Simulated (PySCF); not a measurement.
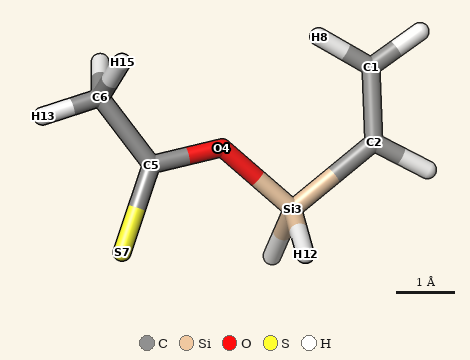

*The input geometry (stick view, seen at a tilt; atoms are numbered from 1 in the order of the input).*

**Run report: C₄H₈OSSi, geometry relaxation**

- system: C₄H₈OSSi
- method: PBE0-D3(BJ)/def2-SVP geometry optimisation from the GFN2-xTB point and Hessian, gas phase (PySCF 2.14.0)

**The input**
```
{"job": {"xc": "PBE0", "basis": "def2-SVP", "kind": "refine"}, "charge": 0, "multiplicity": 1}
C      2.454365     0.939312     0.279986
C      2.332572    -0.379231     0.282226
Si     0.727522    -1.348127     0.241923
O     -0.392343    -0.120840     0.192128
C     -1.696437    -0.250062     0.152184
C     -2.452173     1.036512     0.101974
S     -2.428319    -1.702911     0.158231
H      1.589526     1.581770     0.251746
H      3.412893     1.435074     0.305470
H      3.229002    -0.984289     0.310807
H      0.588362    -2.154745    -0.967997
H      0.513254    -2.130547     1.456633
H     -3.519008     0.845197     0.042964
H     -2.131042     1.616335    -0.763469
H     -2.232586     1.624541     0.993470
```

The first line tells a small driver script what to run in PySCF; the rest is the geometry in Å.

Run on 1 CPU thread, shared host.

Launch command:
```bash
OMP_NUM_THREADS=1 python <driver script> task.json out
```

**What the program printed**
```
step      E/eV     max force
  0    -25013.95361   1.7987
  1    -25014.08346   0.2681
  2    -25014.08619   0.1219
  3    -25014.08689   0.1117
  4    -25014.08706   0.0523
  5    -25014.08763   0.0341
  6    -25014.08771   0.0176
  7    -25014.08773   0.0121
```

**Trajectory as extended XYZ (Å, eV, eV/Å), 7 of the 8 frames kept, from step=0 to step=7**
```
15
Properties=species:S:1:pos:R:3:forces:R:3 step=0 energy=-25013.95361
C     2.4544    0.9393    0.2800   -0.1010   0.1810  -0.0060
C     2.3326   -0.3792    0.2822   -0.5730  -0.9190  -0.0100
Si    0.7275   -1.3481    0.2419    1.0650  -0.1250   0.0390
O    -0.3923   -0.1208    0.1921   -0.6410   1.6800  -0.0440
C    -1.6964   -0.2501    0.1522   -0.5430  -0.0070  -0.0200
C    -2.4522    1.0365    0.1020    0.2660  -0.2470   0.0070
S    -2.4283   -1.7029    0.1582   -0.1720  -0.6030   0.0030
H     1.5895    1.5818    0.2517   -0.5440   0.3780  -0.0170
H     3.4129    1.4351    0.3055    0.5580   0.2120   0.0150
H     3.2290   -0.9843    0.3108    0.6100  -0.2610   0.0200
H     0.5884   -2.1547   -0.9680    0.0620  -0.3750  -0.4170
H     0.5133   -2.1305    1.4566    0.0380  -0.3640   0.4290
H    -3.5190    0.8452    0.0430   -0.3020  -0.0460  -0.0130
H    -2.1310    1.6163   -0.7635    0.1540   0.2480  -0.2960
H    -2.2326    1.6245    0.9935    0.1220   0.2480   0.3100
15
Properties=species:S:1:pos:R:3:forces:R:3 step=1 energy=-25014.08346
C     2.4843    0.9157    0.2770   -0.0110   0.0920  -0.0020
C     2.3574   -0.4121    0.2951   -0.1910  -0.1880  -0.0060
Si    0.7244   -1.3119    0.2405    0.1730   0.0020   0.0040
O    -0.4096   -0.0224    0.1888   -0.0990   0.2110  -0.0070
C    -1.7145   -0.2380    0.1431    0.0150  -0.0080   0.0020
C    -2.4980    1.0313    0.1074    0.0120  -0.0210   0.0110
S    -2.3599   -1.7429    0.1277   -0.0280  -0.0370   0.0010
H     1.6108    1.5673    0.2271   -0.1190   0.0950  -0.0040
H     3.4583    1.4081    0.3111    0.1240   0.0430   0.0030
H     3.2662   -1.0206    0.3455    0.1140  -0.0770   0.0060
H     0.5944   -2.1352   -0.9831    0.0200  -0.0810  -0.1050
H     0.5048   -2.1166    1.4638    0.0100  -0.0790   0.1080
H    -3.5723    0.8325    0.0900   -0.0630  -0.0130  -0.0040
H    -2.2094    1.6112   -0.7820    0.0250   0.0310  -0.0390
H    -2.2414    1.6414    0.9864    0.0190   0.0300   0.0320
15
Properties=species:S:1:pos:R:3:forces:R:3 step=2 energy=-25014.08619
C     2.4568    0.9209    0.2776   -0.0110  -0.0020   0.0010
C     2.3453   -0.4123    0.3072    0.0660  -0.0110  -0.0060
Si    0.7287   -1.3305    0.2309   -0.0080   0.0060   0.0070
O    -0.4066   -0.0297    0.1833    0.0140   0.0000  -0.0050
C    -1.7120   -0.2375    0.1447   -0.0140   0.0310   0.0080
C    -2.4842    1.0398    0.1109   -0.0390   0.0820   0.0330
S    -2.3716   -1.7364    0.1321    0.0030  -0.0440  -0.0050
H     1.5744    1.5667    0.2053    0.0260  -0.0250   0.0070
H     3.4305    1.4219    0.3248   -0.0140  -0.0050  -0.0020
H     3.2670   -1.0088    0.3804   -0.0420   0.0260  -0.0050
H     0.6205   -2.1485   -1.0072   -0.0070   0.0060   0.0080
H     0.5151   -2.1566    1.4496   -0.0020   0.0100  -0.0060
H    -3.5649    0.8528    0.1389    0.0920   0.0240  -0.0100
H    -2.2215    1.5956   -0.8067   -0.0220  -0.0340   0.0700
H    -2.1819    1.6706    0.9665   -0.0410  -0.0630  -0.0960
15
Properties=species:S:1:pos:R:3:forces:R:3 step=4 energy=-25014.08706
C     2.4862    0.9139    0.2894    0.0070   0.0000  -0.0020
C     2.3559   -0.4172    0.2768   -0.0410   0.0120   0.0110
Si    0.7233   -1.3112    0.2464    0.0180  -0.0130  -0.0120
O    -0.4084   -0.0060    0.1897   -0.0390   0.0010   0.0000
C    -1.7121   -0.2315    0.1436    0.0100  -0.0360   0.0000
C    -2.5061    1.0322    0.0991    0.0180  -0.0250  -0.0010
S    -2.3461   -1.7442    0.1370    0.0020   0.0520   0.0050
H     1.6116    1.5720    0.2805   -0.0070   0.0090  -0.0050
H     3.4676    1.4006    0.3090    0.0010   0.0020   0.0000
H     3.2677   -1.0291    0.2879    0.0210  -0.0130  -0.0010
H     0.5911   -2.1522   -0.9728    0.0090  -0.0020  -0.0010
H     0.5170   -2.1057    1.4865    0.0020  -0.0050   0.0020
H    -3.5798    0.8260    0.0640   -0.0170  -0.0060   0.0000
H    -2.2052    1.6187   -0.7830    0.0090   0.0100  -0.0190
H    -2.2669    1.6417    0.9843    0.0070   0.0140   0.0220
15
Properties=species:S:1:pos:R:3:forces:R:3 step=5 energy=-25014.08763
C     2.4715    0.9177    0.2787   -0.0030   0.0120   0.0010
C     2.3520   -0.4141    0.2871   -0.0270  -0.0200  -0.0060
Si    0.7268   -1.3209    0.2417    0.0070   0.0040   0.0070
O    -0.4099   -0.0219    0.1871    0.0220   0.0250  -0.0020
C    -1.7146   -0.2362    0.1462    0.0020   0.0010   0.0040
C    -2.4939    1.0361    0.1033   -0.0070   0.0040   0.0050
S    -2.3645   -1.7399    0.1470   -0.0070  -0.0210  -0.0040
H     1.5921    1.5681    0.2441   -0.0170   0.0140  -0.0010
H     3.4477    1.4132    0.3062    0.0180   0.0050   0.0010
H     3.2686   -1.0180    0.3222    0.0180  -0.0130   0.0020
H     0.6040   -2.1549   -0.9826   -0.0010  -0.0090  -0.0110
H     0.5203   -2.1257    1.4744   -0.0010  -0.0090   0.0090
H    -3.5696    0.8421    0.0555   -0.0120  -0.0030   0.0000
H    -2.1764    1.6272   -0.7702    0.0050   0.0060  -0.0090
H    -2.2584    1.6353    0.9974    0.0040   0.0020   0.0040
15
Properties=species:S:1:pos:R:3:forces:R:3 step=6 energy=-25014.08771
C     2.4696    0.9176    0.2708   -0.0020  -0.0060   0.0000
C     2.3502   -0.4148    0.2932    0.0170   0.0040   0.0020
Si    0.7262   -1.3220    0.2438   -0.0050   0.0020  -0.0040
O    -0.4072   -0.0184    0.1894   -0.0050  -0.0090   0.0010
C    -1.7116   -0.2347    0.1431   -0.0030   0.0030  -0.0040
C    -2.4938    1.0366    0.1086    0.0030  -0.0050  -0.0050
S    -2.3588   -1.7403    0.1273    0.0030   0.0040   0.0040
H     1.5903    1.5685    0.2210    0.0070  -0.0070   0.0030
H     3.4467    1.4128    0.3012   -0.0030  -0.0010  -0.0010
H     3.2676   -1.0182    0.3433   -0.0090   0.0070  -0.0010
H     0.6060   -2.1554   -0.9823    0.0000   0.0030   0.0020
H     0.5156   -2.1290    1.4754    0.0010   0.0030  -0.0020
H    -3.5694    0.8409    0.0622   -0.0040  -0.0010   0.0000
H    -2.1792    1.6322   -0.7633    0.0000   0.0000  -0.0010
H    -2.2565    1.6321    1.0046    0.0020   0.0030   0.0050
15
Properties=species:S:1:pos:R:3:forces:R:3 step=7 energy=-25014.08773
C     2.4722    0.9169    0.2817    0.0050   0.0000  -0.0010
C     2.3513   -0.4153    0.2866    0.0050   0.0030   0.0000
Si    0.7258   -1.3202    0.2407   -0.0030  -0.0010   0.0010
O    -0.4073   -0.0162    0.1857   -0.0090  -0.0080   0.0010
C    -1.7118   -0.2340    0.1467    0.0010   0.0010   0.0010
C    -2.4959    1.0359    0.1027    0.0040  -0.0040   0.0000
S    -2.3574   -1.7404    0.1489    0.0010   0.0040  -0.0030
H     1.5933    1.5691    0.2491    0.0000   0.0000  -0.0010
H     3.4500    1.4107    0.3097   -0.0050  -0.0020   0.0010
H     3.2681   -1.0201    0.3203    0.0000   0.0000   0.0000
H     0.6024   -2.1539   -0.9850    0.0000   0.0020   0.0030
H     0.5178   -2.1262    1.4734    0.0010   0.0030  -0.0030
H    -3.5716    0.8381    0.0644    0.0000   0.0000   0.0010
H    -2.1870    1.6224   -0.7773    0.0000   0.0000  -0.0010
H    -2.2543    1.6413    0.9910    0.0000   0.0020   0.0020
```

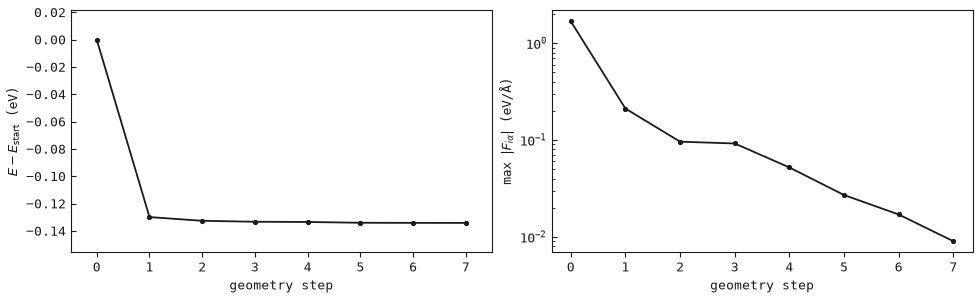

*Progress of the relaxation, step by step (steps are counted from 0).*

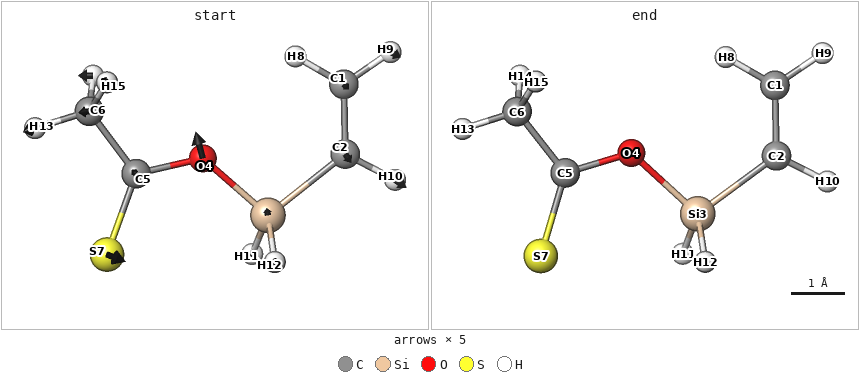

*Before (left) and after (right) the relaxation, at one scale (ball-and-stick view, seen at a tilt). The black arrows give the displacements, magnified 5 times.*

O4 moves most after the best rigid fit: 0.11 Å. By element the largest moves are O 0.11 Å, S 0.08 Å, H 0.06 Å, C 0.04 Å, Si 0.03 Å. Distances before and after: Si3–O4 1.662 → 1.728 Å, Si3–H11 1.461 → 1.487 Å, C1–H8 1.078 → 1.095 Å, C1–H9 1.079 → 1.096 Å. Among the angles that change: Si3–O4–C5 126.7° → 121.5°, Si3–C2–H10 114.9° → 117.5°, O4–C5–C6 114.8° → 112.2°. After 7 geometry steps the energy has fallen by 0.134 eV. Largest force component: 1.7 eV/Å at the start, 0.009 eV/Å at the end. (Atoms are counted from 1 in the order of the input.)

**Key numbers**

- outcome: converged
- total energy: −919.250777 hartree
- wall time: 2.8 min
- peak memory: 0.61 GiB

Hardware used: one thread of Arm Neoverse N1. The machine was shared with other jobs.
